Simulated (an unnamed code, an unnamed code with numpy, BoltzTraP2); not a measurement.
# KLuS2 (invented, CuAu-ordered zincblende type): Seebeck coefficient, 900 K against p-type doping, fitted and tested on a withheld row

System: KLuS2 (invented, CuAu-ordered zincblende type), 1 K, 1 Lu and 2 S in the cell, space group P-4m2. Cell as run: a = 4.169, b = 4.169, c = 7.347 Å, angles 90.0, 90.0, 90.0°, 4 atoms. From the study “Carriers in KLuS2 (invented, CuAu-ordered zincblende type)”.

Method: DFT PBEsol, scalar-relativistic, plane waves, PAW (unnamed code). Settings shared by all rows: cutoff 420 eV. At 300 K and 1e18 cm⁻³ the electrons give a Lorenz number of 2.21e-8 V²/K², against 1.86e-8 for one parabolic band: non-parabolic or further bands raise it, and so does an edge that the interpolation resolves poorly, so the value is rough. Semilocal functionals usually give gaps that are too small, and light masses that are too light along with them. Spin–orbit coupling is left out, which can shift and split bands of the heavier elements. The structure was built on a prototype and is not known to exist; its stability against other structures was not tested.

Boltzmann transport in rigid bands with a constant relaxation time, without phonon drag. Mean of the diagonal.

Computed values, one withheld:

| p-type doping (cm⁻³) | Seebeck coefficient, 900 K (μV/K) |
| --- | --- |
| 1.000e17 | ? |
| 1.000e18 | 858.0 |
| 3.000e18 | 763.3 |
| 1.000e19 | 659.6 |
| 3.000e19 | 565.0 |
| 1.000e20 | 461.4 |
| 3.000e20 | 367.2 |
| 1.000e21 | 264.8 |

Q: Fit the rows given and predict the Seebeck coefficient, 900 K at p-type doping = 1.000e17 cm⁻³.

**Law.** For a non-degenerate semiconductor the Seebeck coefficient moves by (k/e) ln 10 = 198 μV/K for each decade of carriers, a straight line in log10 n. Only rows with |S| over 200 μV/K (a picked bound, near the onset of degeneracy) and past any maximum of |S| are used. In symbols, S = c0 + c1 log10 n, with Seebeck coefficient, 900 K in μV/K.

**Fit.** Least squares on 7 rows: the means are 19.4901 for log10 n and 562.757 for the value; the sums about the means are Sxx = 7.00091 and Sxy = -1385.17. So c1 = Sxy/Sxx = -197.855 and c0 = 562.757 − c1 × 19.4901 = 4418.98.

| p-type doping (cm⁻³) | log10 n | computed | fit | computed − fit |
| --- | --- | --- | --- | --- |
| 1.000e18 | 18 | 858.0 | 857.59 | 0.41 |
| 3.000e18 | 18.477 | 763.3 | 763.21 | 0.09 |
| 1.000e19 | 19 | 659.6 | 659.73 | -0.13 |
| 3.000e19 | 19.477 | 565.0 | 565.36 | -0.36 |
| 1.000e20 | 20 | 461.4 | 461.88 | -0.48 |
| 3.000e20 | 20.477 | 367.2 | 367.50 | -0.30 |
| 1.000e21 | 21 | 264.8 | 264.02 | 0.78 |

The slope is -198 μV/K a decade, 100 % of the non-degenerate 198.

**Prediction.** At p-type doping = 1.000e17 cm⁻³, log10 n = 17, so the law predicts 1055.44 μV/K. The computed value is 1056.4 μV/K, 0.96 above the prediction (0.1 % of it). The row lies beyond the fitted rows, so this is an extrapolation. The miss is 2.3 times the rms residual of the fit, 0.42.

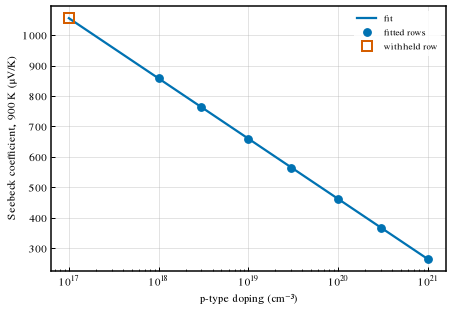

The rows, the fitted law and the withheld row.

Measured cost of this study's runs, whether or not they are used above (unnamed code, PBEsol, KLuS2, 4 atoms, cutoff 420 eV), all on 2 threads of Intel Xeon Platinum 8488C (Sapphire Rapids), shared host:

| run | k-mesh | dense mesh | runs | wall time |
| --- | --- | --- | --- | --- |
| SCF | 4×4×4 | – | 1 | 3.3 s |
| cell relaxation | 4×4×4 | – | 1 | 39 s |
| cell relaxation | 6×6×4 | – | 2 | 11 to 21 s each |
| SCF | 6×6×4 | – | 1 | 14 s |
| SCF, dense-mesh levels and bands, from a saved state | 6×6×4 | 14×14×8 | 1 | 29 s |
| SCF and states at listed k-points, from a saved state | 6×6×4 | – | 1 | 30 s |

[Hosts, paths, dates, database ids (printed as entryN), source tags and the programs' standing remarks are cut or masked in the printed files.]
